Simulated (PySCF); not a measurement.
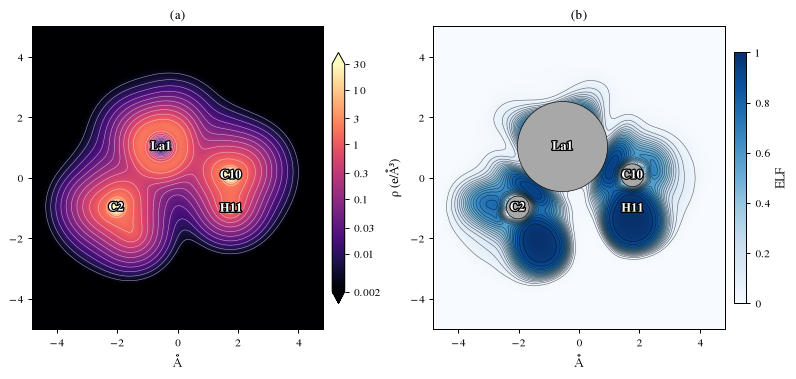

Figure. C₃H₉La. (a) electron density; (b) electron localisation function on the plane of atoms C2, La1 and C10. Grey discs cover the atomic cores in the ELF map.

Core potentials replace the inner electrons of La.

All numbers below come from RKS r2SCAN, La def2-SVP with ECP46, C def2-SVP, H def2-SVP; non-relativistic Hamiltonian with scalar-relativistic core potentials where named; density fitting (PySCF 2.14.0).

```csv
atom,x (Å),y (Å),z (Å)
La,0.0000,0.0000,1.0212
C,2.2730,0.0001,-0.0167
H,2.3488,0.7604,-0.8192
H,3.0934,0.2147,0.6985
H,2.5044,-0.9787,-0.4819
C,-1.1366,1.9684,-0.0167
H,-1.8329,1.6539,-0.8192
H,-1.7326,2.5717,0.6985
H,-0.4046,2.6582,-0.4819
C,-1.1364,-1.9685,-0.0167
H,-0.5158,-2.4143,-0.8192
H,-1.3608,-2.7863,0.6985
H,-2.0998,-1.6795,-0.4819
```

### Describe what can be read from this map.

The plane passes through La, C and H nuclei. C–La (2.50 Å): ρ is about 0.51 e/Å³ halfway; the ELF peaks at about 0.95 in the valence shell of C, 0.7 Å from its nucleus, and drops to about 0.40 between the two atoms. C–H (1.11 Å): ρ is about 1.8 e/Å³ halfway; the ELF climbs to about 1 towards the hydrogen, as it does in any bond to H: a covalent bond by its length.

The PySCF run behind this (13 atoms in its input) took 68 s on 2 threads of AMD EPYC 7R43 (Zen 3). The host was shared with other jobs, which can slow a run.
